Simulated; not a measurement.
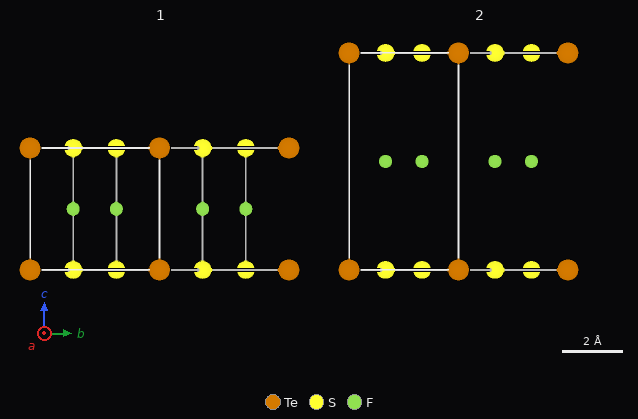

Two geometries of solid TeS$_{2}$F$_{2}$ (a generated structure, set up in P6/mmm) (coarse preliminary run), drawn at one scale. One is the start of a relaxation, the other its converged end. A ball-and-stick model of the cell of the calculation, repeated 1 × 2 × 1 with one cell outlined, seen along the a axis.

Method: DFT PBE, scalar-relativistic, plane waves, PAW. (plane-wave cutoff 420 eV; k-point mesh 6 × 6 × 4; occupations gaussian; smearing width 0.1 eV; no spin polarisation; cell and atoms relaxed; force threshold 0.04 eV/Å; at most 70 steps)

Which one is relaxed?

Structure 1 is the relaxed one. The energy falls by 5.924 eV per cell of the calculation in 16 accepted moves (18 points after the start). All forces vanish by symmetry, so only the cell relaxes. Pressure: 17.46 GPa at the start and 0.24 GPa at the end. The SCF was repeated twice at an unchanged geometry on a basis and grid sized afresh for the cell, which shifted the energy by 0.222 eV per cell of the calculation at most. The atoms keep their places relative to the cell (all moves are under 0.005 Å). The volume changes by −21.4 %, with a = b 4.226 → 4.999 Å (+18.3 %), c 7.257 → 4.079 Å (−43.8 %). Among the contacts that change: F–S 3.628 → 2.040 Å, S–S 2.440 → 2.886 Å, S–Te 2.440 → 2.886 Å. The space group stays P6/mmm (No. 191). Cost: 69 s on 1 thread of Arm Neoverse V2 (shared host), peak memory 0.39 GiB.
